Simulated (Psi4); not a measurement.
Energy and gradient calculation of SiH4SO3

System: SiH4SO3, SMILES O[Si](O)(O)S.
Method: PBE/cc-pVDZ, RKS (Psi4 1.11).

The geometry comes from this level: PBE0-D4/def2-TZVP.

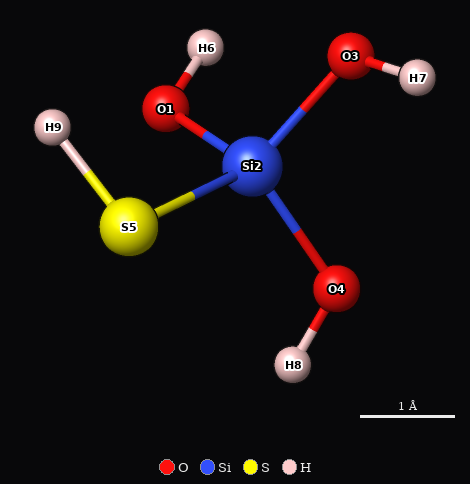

Fig. 1: The input geometry (ball-and-stick view, seen at a tilt; atoms are numbered from 1 in the order of the input).

The input (input.inp)
```
memory 1600 MB

molecule system {
  0 1
  O     -1.134900     1.001300    -0.500000
  Si    -0.027400    -0.095500    -0.026200
  O      0.925800    -0.360400    -1.322200
  O     -0.619400    -1.552500     0.417400
  S      0.939000     0.696200     1.691100
  H     -1.375400     0.981600    -1.428900
  H      1.559500    -1.077100    -1.264900
  H     -1.151300    -1.586800     1.214200
  H      0.972600     1.946800     1.202400
  symmetry c1
}

set {
  basis cc-pVDZ
  reference rks
  scf_type df
  diis_max_vecs 4
}

gradient('pbe')
print_variables()
```

Hardware: 1 thread of Intel Xeon @ 2.90GHz (Ice Lake), 64 GiB of memory available, shared host.

Command:
```bash
psi4 -i input.inp -o input.out -n 1
```

Output
```
Psi4 1.11 release

gradient() will perform analytic gradient computation.

   => Loading Basis Set <=

    Name: CC-PVDZ
    Role: ORBITAL
    Keyword: BASIS

         ---------------------------------------------------------
                                   SCF
                              RKS Reference
                        1 Threads,   1525 MiB Core
         ---------------------------------------------------------

  ==> Geometry <==

    Molecular point group: c1
    Full point group: C1

    Geometry (in Angstrom), charge = 0, multiplicity = 1:

       Center              X                  Y                   Z               Mass
    ------------   -----------------  -----------------  -----------------  -----------------
         O           -1.277880900967     0.954207041863    -0.773174094948    15.994914619570
         SI          -0.170380900967    -0.142592958137    -0.299374094948    27.976926534650
         O            0.782819099033    -0.407492958137    -1.595374094948    15.994914619570
         O           -0.762380900967    -1.599592958137     0.144225905052    15.994914619570
         S            0.796019099033     0.649107041863     1.417925905052    31.972071174400
         H           -1.518380900967     0.934507041863    -1.702074094948     1.007825032230
         H            1.416519099033    -1.124192958137    -1.538074094948     1.007825032230
         H           -1.294280900967    -1.633892958137     0.941025905052     1.007825032230
         H            0.829619099033     1.899707041863     0.929225905052     1.007825032230

  Running in c1 symmetry.

  Rotational constants: A =      0.13285  B =      0.08055  C =      0.07658 [cm^-1]
  Rotational constants: A =   3982.78283  B =   2414.89950  C =   2295.92851 [MHz]
  Nuclear repulsion =  321.527113648032810

  Charge       = 0
  Multiplicity = 1
  Electrons    = 58
  Nalpha       = 29
  Nbeta        = 29

  ==> Algorithm <==

  SCF Algorithm Type is DF.
  DIIS enabled.
  MOM disabled.
  Fractional occupation disabled.
  Guess Type is SAD.
  Energy threshold   = 1.00e-08
  Density threshold  = 1.00e-08
  Integral threshold = 1.00e-12

  ==> Primary Basis <==

  Basis Set: CC-PVDZ
    Blend: CC-PVDZ
    Number of shells: 46
    Number of basis functions: 98
    Number of Cartesian functions: 103
    Spherical Harmonics?: true
    Max angular momentum: 2

  ==> DFT Potential <==

   => LibXC <=

    Version 7.1.2

   => Composite Functional: PBE <=

    PBE GGA Exchange-Correlation Functional

    Deriv               =              1
    GGA                 =           TRUE
    Meta                =          FALSE

    Exchange Hybrid     =          FALSE
    MP2 Hybrid          =          FALSE

   => Exchange Functionals <=

    1.0000     XC_GGA_X_PBE

   => Correlation Functionals <=

    1.0000     XC_GGA_C_PBE

   => LibXC Density Thresholds  <==

    XC_GGA_C_PBE:  1.00E-12
    XC_GGA_X_PBE:  1.00E-15

   => Molecular Quadrature <=

    Radial Scheme          =       TREUTLER
    Pruning Scheme         =           NONE
    Nuclear Scheme         =       TREUTLER

    Blocking Scheme        =         OCTREE
    BS radius alpha        =              1
    Pruning alpha          =              1
    Radial Points          =             75
    Spherical Points       =            302
    Total Points           =         193382
    Total Blocks           =           1496
    Max Points             =            256
    Max Functions          =             98
    Weights Tolerance      =       1.00E-15

   => Loading Basis Set <=

    Name: (CC-PVDZ AUX)
    Role: JKFIT
    Keyword: DF_BASIS_SCF

  ==> Integral Setup <==

  DFHelper Memory: AOs need 0.041 GiB; user supplied 0.683 GiB.
  SCF_SUBTYPE=INCORE selected. In-core MEM_DF algorithm will be used.
  Using in-core AOs.

  ==> MemDFJK: Density-Fitted J/K Matrices <==

    J tasked:                   Yes
    K tasked:                    No
    wK tasked:                   No
    Memory [MiB]:               699
    Algorithm:                 Core
    Schwarz Cutoff:           1E-12
    Mask sparsity (%):       0.0000
    Fitting Condition:        1E-10

   => Auxiliary Basis Set <=

  Basis Set: (CC-PVDZ AUX)
    Blend: CC-PVDZ-JKFIT
    Number of shells: 180
    Number of basis functions: 526
    Number of Cartesian functions: 603
    Spherical Harmonics?: true
    Max angular momentum: 3

  Cached 100.0% of DFT collocation blocks in 0.435 [GiB].

  Minimum eigenvalue in the overlap matrix is 1.3405032206E-02.
  Reciprocal condition number of the overlap matrix is 3.3594521802E-03.
    Using symmetric orthogonalization.

  ==> Pre-Iterations <==

  SCF Guess: Superposition of Atomic Densities via on-the-fly atomic UHF (no occupation information).

   -------------------------
    Irrep   Nso     Nmo
   -------------------------
     A         98      98
   -------------------------
    Total      98      98
   -------------------------

  ==> Iterations <==

                           Total Energy        Delta E     RMS |[F,P]|

   @DF-RKS iter SAD:  -915.01944004071174   -9.15019e+02   0.00000e+00
   @DF-RKS iter   1:  -914.86174846929896    1.57692e-01   1.18252e-02 ADIIS/DIIS
   @DF-RKS iter   2:  -913.65815353476523    1.20359e+00   2.09287e-02 ADIIS/DIIS
   @DF-RKS iter   3:  -915.35048733682811   -1.69233e+00   1.70193e-03 ADIIS/DIIS
   @DF-RKS iter   4:  -915.36465831995577   -1.41710e-02   8.01598e-04 ADIIS/DIIS
   @DF-RKS iter   5:  -915.36762433302783   -2.96601e-03   3.43782e-04 ADIIS/DIIS
   @DF-RKS iter   6:  -915.36805687322396   -4.32540e-04   8.47612e-05 DIIS
   @DF-RKS iter   7:  -915.36807101057366   -1.41373e-05   6.60572e-05 DIIS
   @DF-RKS iter   8:  -915.36808633106637   -1.53205e-05   1.96936e-05 DIIS
   @DF-RKS iter   9:  -915.36808794367562   -1.61261e-06   4.16501e-06 DIIS
   @DF-RKS iter  10:  -915.36808797212973   -2.84541e-08   3.54536e-06 DIIS
   @DF-RKS iter  11:  -915.36808801808513   -4.59554e-08   1.95818e-06 DIIS
   @DF-RKS iter  12:  -915.36808803188239   -1.37973e-08   5.31382e-07 DIIS
   @DF-RKS iter  13:  -915.36808803257929   -6.96900e-10   4.49287e-07 DIIS
   @DF-RKS iter  14:  -915.36808803306963   -4.90331e-10   2.18056e-07 DIIS
   @DF-RKS iter  15:  -915.36808803326153   -1.91903e-10   7.62629e-08 DIIS
   @DF-RKS iter  16:  -915.36808803328370   -2.21689e-11   4.91625e-08 DIIS
   @DF-RKS iter  17:  -915.36808803328620   -2.50111e-12   3.83537e-08 DIIS
   @DF-RKS iter  18:  -915.36808803329268   -6.48015e-12   1.33044e-08 DIIS
   @DF-RKS iter  19:  -915.36808803329177    9.09495e-13   8.19891e-09 DIIS
  Energy and wave function converged.

  ==> Post-Iterations <==

   Electrons on quadrature grid:
      Ntotal   =   58.0000030174 ; deviation = 3.017e-06

    Orbital Energies [Eh]
    ---------------------

    Doubly Occupied:

       1A    -88.050874     2A    -65.495583     3A    -18.766439
       4A    -18.765435     5A    -18.765187     6A     -7.665364
       7A     -5.688019     8A     -5.684053     9A     -5.678365
      10A     -5.119073    11A     -3.531271    12A     -3.530838
      13A     -3.530329    14A     -0.942669    15A     -0.913284
      16A     -0.909755    17A     -0.662490    18A     -0.524604
      19A     -0.473662    20A     -0.467845    21A     -0.390959
      22A     -0.339393    23A     -0.322898    24A     -0.313837
      25A     -0.306157    26A     -0.281278    27A     -0.268062
      28A     -0.263130    29A     -0.221302

    Virtual:

      30A     -0.001624    31A      0.010983    32A      0.046558
      33A      0.050506    34A      0.076157    35A      0.107430
      36A      0.113182    37A      0.155801    38A      0.270215
      39A      0.305045    40A      0.314158    41A      0.319077
      42A      0.329467    43A      0.341922    44A      0.394115
      45A      0.426306    46A      0.495982    47A      0.504692
      48A      0.539010    49A      0.565278    50A      0.571269
      51A      0.595554    52A      0.599186    53A      0.673933
      54A      0.686526    55A      0.704716    56A      0.720988
      57A      0.755660    58A      0.903524    59A      0.926232
      60A      0.936191    61A      0.947067    62A      0.969810
      63A      0.981873    64A      1.026799    65A      1.115735
      66A      1.131111    67A      1.144037    68A      1.178997
      69A      1.299424    70A      1.300781    71A      1.315359
      72A      1.381546    73A      1.395880    74A      1.416727
      75A      1.453740    76A      1.473866    77A      1.765239
      78A      1.802392    79A      1.893808    80A      1.992436
      81A      2.041132    82A      2.053775    83A      2.064856
      84A      2.506033    85A      2.584853    86A      2.687604
      87A      2.714099    88A      2.748935    89A      2.785194
      90A      2.816908    91A      2.822542    92A      2.848509
      93A      2.949638    94A      3.006916    95A      3.030298
      96A      3.517173    97A      3.541690    98A      3.548610

    Final Occupation by Irrep:
              A
    DOCC [    29 ]
    NA   [    29 ]
    NB   [    29 ]

  @DF-RKS Final Energy:  -915.36808803329177

   => Energetics <=

    Nuclear Repulsion Energy =            321.5271136480328096
    One-Electron Energy =               -1905.8477167851979175
    Two-Electron Energy =                 742.4762139657343596
    DFT Exchange-Correlation Energy =     -73.5236988618610638
    Empirical Dispersion Energy =           0.0000000000000000
    VV10 Nonlocal Energy =                  0.0000000000000000
    Total Energy =                       -915.3680880332917695

Computation Completed

Properties will be evaluated at   0.000000,   0.000000,   0.000000 [a0]

Properties computed using the SCF density matrix

 Multipole Moments:

 ------------------------------------------------------------------------------------
     Multipole            Electronic (a.u.)      Nuclear  (a.u.)        Total (a.u.)
 ------------------------------------------------------------------------------------

 L = 1.  Multiply by 2.5417464519 to convert [e a0] to [Debye]
 Dipole X            :          0.3757916           -0.5198490           -0.1440574
 Dipole Y            :         -0.2766924            0.0803293           -0.1963631
 Dipole Z            :          0.9596722           -1.2640331           -0.3043609
 Magnitude           :                                                    0.3898033

 ------------------------------------------------------------------------------------

	total time  =         11 seconds =       0.18 minutes

         ------------------------------------------------------------
                                   SCF GRAD
         ------------------------------------------------------------

  ==> Geometry <==

    Molecular point group: c1
    Full point group: C1

    Geometry (in Angstrom), charge = 0, multiplicity = 1:

       Center              X                  Y                   Z               Mass
    ------------   -----------------  -----------------  -----------------  -----------------
         O           -1.277880900967     0.954207041863    -0.773174094948    15.994914619570
         SI          -0.170380900967    -0.142592958137    -0.299374094948    27.976926534650
         O            0.782819099033    -0.407492958137    -1.595374094948    15.994914619570
         O           -0.762380900967    -1.599592958137     0.144225905052    15.994914619570
         S            0.796019099033     0.649107041863     1.417925905052    31.972071174400
         H           -1.518380900967     0.934507041863    -1.702074094948     1.007825032230
         H            1.416519099033    -1.124192958137    -1.538074094948     1.007825032230
         H           -1.294280900967    -1.633892958137     0.941025905052     1.007825032230
         H            0.829619099033     1.899707041863     0.929225905052     1.007825032230

  Nuclear repulsion =  321.527113648032810

  ==> Basis Set <==

  Basis Set: CC-PVDZ
    Blend: CC-PVDZ
    Number of shells: 46
    Number of basis functions: 98
    Number of Cartesian functions: 103
    Spherical Harmonics?: true
    Max angular momentum: 2

  ==> DFJKGrad: Density-Fitted SCF Gradients <==

    Gradient:                    1
    J tasked:                  Yes
    K tasked:                   No
    wK tasked:                  No
    Integrals threads:           1
    Memory [MiB]:             1144
    Schwarz Cutoff:          1E-12
    Fitting Condition:       1E-10

   => Auxiliary Basis Set <=

  Basis Set: (CC-PVDZ AUX)
    Blend: CC-PVDZ-JKFIT
    Number of shells: 180
    Number of basis functions: 526
    Number of Cartesian functions: 603
    Spherical Harmonics?: true
    Max angular momentum: 3

  ==> DFT Potential <==

   => LibXC <=

    Version 7.1.2

   => Composite Functional: PBE <=

    PBE GGA Exchange-Correlation Functional

    Deriv               =              1
    GGA                 =           TRUE
    Meta                =          FALSE

    Exchange Hybrid     =          FALSE
    MP2 Hybrid          =          FALSE

   => Exchange Functionals <=

    1.0000     XC_GGA_X_PBE

   => Correlation Functionals <=

    1.0000     XC_GGA_C_PBE

   => LibXC Density Thresholds  <==

    XC_GGA_C_PBE:  1.00E-12
    XC_GGA_X_PBE:  1.00E-15

   => Molecular Quadrature <=

    Radial Scheme          =       TREUTLER
    Pruning Scheme         =           NONE
    Nuclear Scheme         =       TREUTLER

    Blocking Scheme        =         OCTREE
    BS radius alpha        =              1
    Pruning alpha          =              1
    Radial Points          =             75
    Spherical Points       =            302
    Total Points           =         193382
    Total Blocks           =           1496
    Max Points             =            256
    Max Functions          =             98
    Weights Tolerance      =       1.00E-15

  -Total Gradient:
     Atom            X                  Y                   Z
    ------   -----------------  -----------------  -----------------
       1        0.018849386007    -0.024709919690    -0.006376701494
       2       -0.009277739548    -0.005949773384    -0.016796416258
       3       -0.009461464245    -0.006428674959     0.028968256408
       4        0.003473689280     0.030866177353     0.004592054566
       5       -0.005155360314     0.005730209747    -0.014570773714
       6        0.003143555076     0.001305243750     0.014859518263
       7       -0.009873652540     0.011368533863    -0.001947357369
       8        0.008230749716    -0.000659851080    -0.012855721414
       9       -0.000254664628    -0.011257208994     0.004180740201

	total time  =          3 seconds =       0.05 minutes

  Variable Map:
  ----------------------------------------------------------------------------
  "CURRENT ENERGY"              =>    -915.368088033292
  "CURRENT REFERENCE ENERGY"    =>    -915.368088033292
  "DD SOLVATION ENERGY"         =>       0.000000000000
  "DFT FUNCTIONAL TOTAL ENERGY" =>    -915.368088033292
  "DFT TOTAL ENERGY"            =>    -915.368088033292
  "DFT VV10 ENERGY"             =>       0.000000000000
  "DFT XC ENERGY"               =>     -73.523698861861
  "GRID ELECTRONS ALPHA"        =>      29.000001508718
  "GRID ELECTRONS BETA"         =>      29.000001508718
  "GRID ELECTRONS TOTAL"        =>      58.000003017436
  "NUCLEAR REPULSION ENERGY"    =>     321.527113648033
  "ONE-ELECTRON ENERGY"         =>   -1905.847716785198
  "PCM POLARIZATION ENERGY"     =>       0.000000000000
  "PE ENERGY"                   =>       0.000000000000
  "SCF ITERATION ENERGY"        =>    -915.368088033292
  "SCF ITERATIONS"              =>      19.000000000000
  "SCF TOTAL ENERGY"            =>    -915.368088033292
  "TWO-ELECTRON ENERGY"         =>     742.476213965734
  "XC GRID RADIAL POINTS"       =>      75.000000000000
  "XC GRID SPHERICAL POINTS"    =>     302.000000000000
  "XC GRID TOTAL POINTS"        =>  193382.000000000000

  Array Variable Map:
  ----------------------------------------------------------------------------
  "CURRENT DIPOLE"              =>      -0.144057432342 ... -0.304360913061 1 by 3
  "CURRENT GRADIENT"            =>       0.018849386007 ... 0.004180740201 9 by 3
  "DFT TOTAL GRADIENT"          =>       0.018849386007 ... 0.004180740201 9 by 3
  "SCF DIPOLE"                  =>      -0.144057432342 ... -0.304360913061 1 by 3
  "SCF TOTAL ENERGIES"          =>    -915.019440040712 ... -915.368088033292 1 by 20
  "SCF TOTAL GRADIENT"          =>       0.018849386007 ... 0.004180740201 9 by 3

    Psi4 run time: 0:00:14.41
```

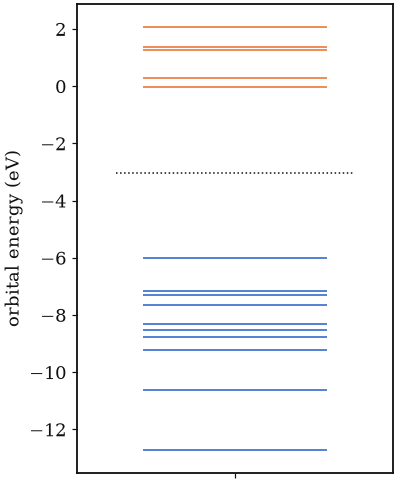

Fig. 2: Orbital energies near the frontier; the dotted line parts filled from empty levels, and levels within 0.02 eV of each other stand side by side. Highest filled −6.02 eV, lowest empty −0.04 eV, 5.98 eV apart.

Summary

- outcome: converged
- total energy: −915.368088 hartree
- basis functions: 98
- largest force: 1.631 eV/Å
- HOMO: −6.02 eV
- LUMO: −0.04 eV
- dipole moment: 0.99 D
- wall time: 16 s
- peak memory: 0.73 GiB
